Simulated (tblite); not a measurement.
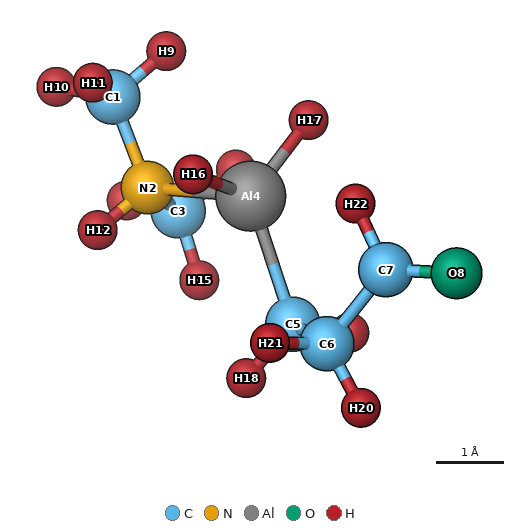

Fig. 1: The input geometry (ball-and-stick view, seen at a tilt; atoms are numbered from 1 in the order of the input). Sticks mark near contacts.

**Frequency calculation, with input and output: C$_{5}$H$_{14}$AlNO**

System: C$_{5}$H$_{14}$AlNO, SMILES C[NH+](C)[AlH2-][CH2]CC=O.
Method: GFN2-xTB harmonic vibrations, gas phase (tblite 0.8.0).

It belongs to a series of runs on one base structure; here: H on C replaced by CHO.

**Input**
```
{"job": {"kind": "ir", "xc": "GFN2-xTB", "basis": "xTB"}, "charge": 0, "multiplicity": 1}
C     -2.529635     0.955377     0.724580
N     -1.639867    -0.156598     0.421717
C     -2.096987    -0.926990    -0.726768
Al     0.213028     0.621449     0.046745
C      1.375594    -0.996309    -0.333053
C      2.759199    -0.544272     0.177840
C      3.047848     0.803829    -0.365968
O      4.059928     1.213464    -0.850920
H     -2.552673     1.622347    -0.136100
H     -3.546515     0.623815     0.953208
H     -2.123868     1.510112     1.569078
H     -1.605894    -0.767658     1.236380
H     -2.030425    -0.292579    -1.610774
H     -3.127527    -1.275054    -0.608385
H     -1.437807    -1.781117    -0.872669
H      0.403476     1.259348     1.475163
H     -0.227856     1.544636    -1.144855
H      1.161807    -1.970152     0.131487
H      1.475999    -1.214994    -1.407096
H      3.571140    -1.239016    -0.056327
H      2.708840    -0.428425     1.266921
H      2.131783     1.458170    -0.291839
```

The first line tells a small driver script what to run in tblite; the rest is the geometry in Å.

Run on 1 CPU thread, shared host.

Launch command:
```bash
OMP_NUM_THREADS=1 python <driver script> task.json out
```

**Output**
```
mode    cm-1     km/mol
  1      43.5      0.20
  2      58.0      1.45
  3      73.7      0.84
  4     105.0      2.42
  5     114.8      2.96
  6     128.3      6.18
  7     152.3      2.57
  8     160.4      1.63
  9     193.5      0.55
 10     253.8      5.67
 11     322.1      3.46
 12     365.7     10.80
 13     377.5     10.66
 14     423.7      9.91
 15     506.2     36.10
 16     549.4     66.67
 17     580.7     20.01
 18     602.3     26.15
 19     696.2    759.63
 20     747.1    484.82
 21     782.0     34.54
 22     909.8      8.37
 23     939.6    122.93
 24     961.6      5.34
 25     982.9     35.47
 26    1002.8     21.32
 27    1050.0     36.32
 28    1054.2      0.89
 29    1085.4     17.95
 30    1160.5     20.42
 31    1164.0      7.71
 32    1201.1     21.88
 33    1227.3      5.12
 34    1233.2      9.38
 35    1284.1      2.27
 36    1350.9     19.55
 37    1367.5     14.91
 38    1406.9      0.93
 39    1417.0      4.20
 40    1434.2      6.23
 41    1460.3      1.53
 42    1467.7     14.42
 43    1471.9      9.26
 44    1480.4      7.09
 45    1481.1     22.20
 46    1640.3    342.18
 47    1659.6    298.59
 48    1817.5    458.37
 49    2533.0    292.76
 50    2860.8     70.27
 51    2884.5     46.88
 52    2911.0     17.69
 53    2947.6     60.78
 54    2953.4     16.86
 55    2956.4     78.60
 56    3008.4      5.83
 57    3020.3     10.64
 58    3023.1      6.93
 59    3025.6     14.86
 60    3302.7      5.57
```

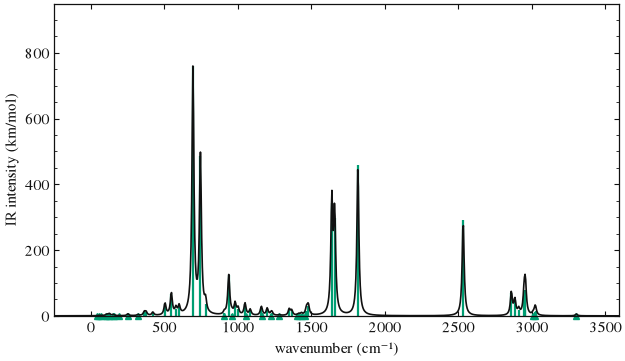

Fig. 2: Harmonic infrared spectrum, unscaled: sticks (degenerate modes added up, dark ones marked on the axis) with a Lorentzian envelope of 16 cm⁻¹ full width, scaled to the tallest stick. 60 modes from 44 to 3303 cm⁻¹, none imaginary. The strongest line is at 696 cm⁻¹ (760 km/mol).

**Results in brief**

- outcome: converged
- total energy: −704.4000 eV
- zero-point energy: 110.6130 kcal/mol
- wall time: 0.83 s
- peak memory: 0.18 GiB

Hardware used: one thread of Arm Neoverse V2. The machine was shared with other jobs.
